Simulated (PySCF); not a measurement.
# C6H5F3: NMR shielding calculation

The run: NMR shielding calculation of C6H5F3. Method and program: GIAO PBE0/MINI NMR shielding, non-relativistic, gas phase (PySCF 2.14.0).

The geometry comes from this level: GFN2-xTB. Figures and captions count atoms from 1; the log counts them from 0 in places.

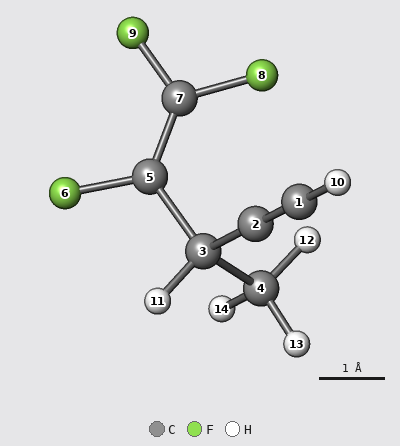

*The input geometry (ball-and-stick view, seen at a tilt; atoms are numbered from 1 in the order of the input).*

Bond lengths as drawn: C–C 1.20 to 1.54 Å, C–F 1.33 to 1.35 Å and C–H 1.05 to 1.10 Å.

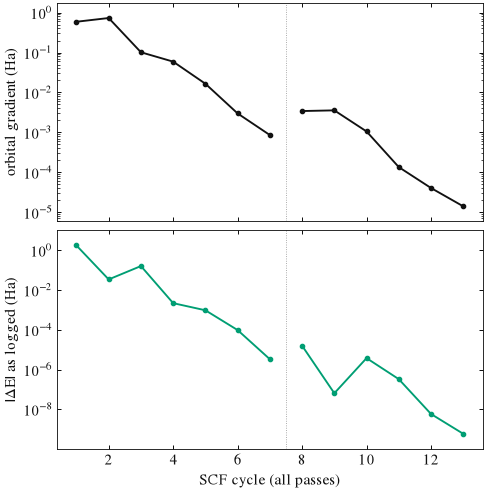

*Convergence of the self-consistent field: orbital gradient and size of the energy change against the SCF cycle. The dotted line marks the change from a coarse to the final integration grid.*

The first 7 cycles use a coarse grid, the final grid takes over at cycle 8, and the field converges after 13 cycles in all.

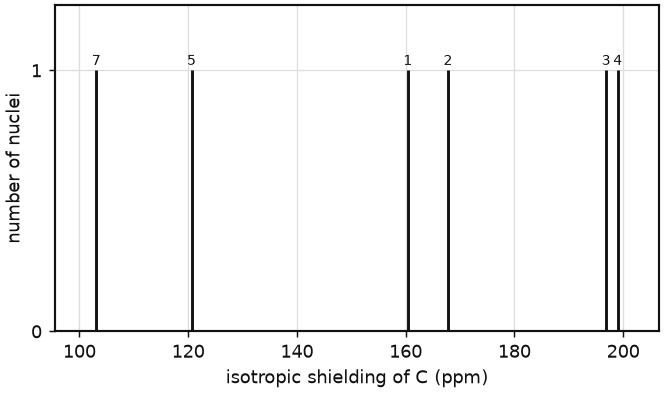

*Isotropic shieldings of the carbon nuclei in this fixed geometry, labelled by atom number; shielding grows to the right, so chemical shift grows to the left.*

The least shielded is C7 (103.1 ppm), the most shielded C4 (199.0 ppm).

These pictures come from the run below.

### Input file
```
{"job": {"kind": "nmr", "xc": "PBE0", "basis": "MINI", "pop": false}, "charge": 0, "multiplicity": 1}
C      1.716124     1.697089     0.817069
C      1.098092     0.689570     0.635907
C      0.354698    -0.538444     0.398645
C      0.693617    -1.112272    -0.985278
C     -1.124728    -0.287992     0.528826
F     -1.797448    -1.153631     1.312782
C     -1.804537     0.679437    -0.072556
F     -1.247447     1.575250    -0.878315
F     -3.109586     0.890261     0.030304
H      2.258487     2.580033     0.979219
H      0.623246    -1.268718     1.170925
H      0.444385    -0.392291    -1.760802
H      1.757415    -1.328353    -1.041013
H      0.137004    -2.030413    -1.157878
```

The first line tells a small driver script what to run in PySCF; the rest is the geometry in Å.

Launched with:
```bash
OMP_NUM_THREADS=1 python <driver script> task.json out
```

### What the program printed
```
coarse grid: 12880 points
cycle   1  E = -526.4577218157  dE =  1.735e+00  |g| = 5.900e-01  |ddm| = 6.062e+00
cycle   2  E = -526.4236633590  dE =  3.406e-02  |g| = 7.316e-01  |ddm| = 2.040e+00
cycle   3  E = -526.5838203665  dE = -1.602e-01  |g| = 1.015e-01  |ddm| = 1.108e+00
cycle   4  E = -526.5859993096  dE = -2.179e-03  |g| = 5.910e-02  |ddm| = 1.947e-01
cycle   5  E = -526.5869538854  dE = -9.546e-04  |g| = 1.651e-02  |ddm| = 8.852e-02
cycle   6  E = -526.5870500845  dE = -9.620e-05  |g| = 2.979e-03  |ddm| = 3.188e-02
cycle   7  E = -526.5870533777  dE = -3.293e-06  |g| = 8.565e-04  |ddm| = 7.032e-03
final grid: 128920 points
cycle   8  E = -526.6620108786  dE = -1.571e-05  |g| = 3.419e-03  |ddm| = 1.825e-02
cycle   9  E = -526.6620108147  dE =  6.394e-08  |g| = 3.558e-03  |ddm| = 1.102e-02
cycle  10  E = -526.6620145500  dE = -3.735e-06  |g| = 1.054e-03  |ddm| = 5.884e-03
cycle  11  E = -526.6620148772  dE = -3.272e-07  |g| = 1.348e-04  |ddm| = 1.392e-03
cycle  12  E = -526.6620148830  dE = -5.769e-09  |g| = 4.037e-05  |ddm| = 2.843e-04
cycle  13  E = -526.6620148836  dE = -5.818e-10  |g| = 1.403e-05  |ddm| = 1.031e-04
converged SCF energy = -526.6620148836

GIAO shielding tensors (ppm)
atom      isotropic    diamagn.    paramagn.     s11        s22        s33       span
  0 C      160.395     260.896    -100.501    113.266    116.947    250.971    137.705
  1 C      167.774     257.074     -89.300    101.172    105.199    296.952    195.780
  2 C      196.867     227.627     -30.760    189.836    195.968    204.797     14.962
  3 C      199.004     237.562     -38.559    186.887    198.431    211.693     24.806
  4 C      120.604     243.218    -122.614     73.733    125.189    162.890     89.157
  5 F      359.860     455.690     -95.830    214.951    393.231    471.399    256.448
  6 C      103.098     247.778    -144.680     71.399     97.648    140.247     68.848
  7 F      313.253     455.566    -142.313    191.640    326.798    421.322    229.682
  8 F      308.884     454.905    -146.021    186.386    309.612    430.653    244.267
  9 H       27.470      26.402       1.068     21.891     22.225     38.295     16.405
 10 H       27.301      25.297       2.004     22.576     24.256     35.070     12.494
 11 H       29.086      23.701       5.385     23.561     28.509     35.187     11.625
 12 H       28.928      26.477       2.451     22.726     26.053     38.006     15.281
 13 H       29.084      26.032       3.052     22.972     26.524     37.757     14.785
```

### Results in brief

```csv
quantity,value
outcome,converged
total energy,−526.662015 hartree
HOMO,−8.46 eV
LUMO,−1.35 eV
dipole moment,1.15 D
"isotropic shielding, C",103.1 to 199.0 ppm
"isotropic shielding, F",308.9 to 359.9 ppm
"isotropic shielding, H",27.3 to 29.1 ppm
hardware,"1 CPU thread, shared host"
wall time,3.3 s
peak memory,0.45 GiB
```

### Notes

Settings chosen away from the usual ones: PBE0/MINI.

Hardware: one thread of Arm Neoverse V2. The machine was shared with other jobs.
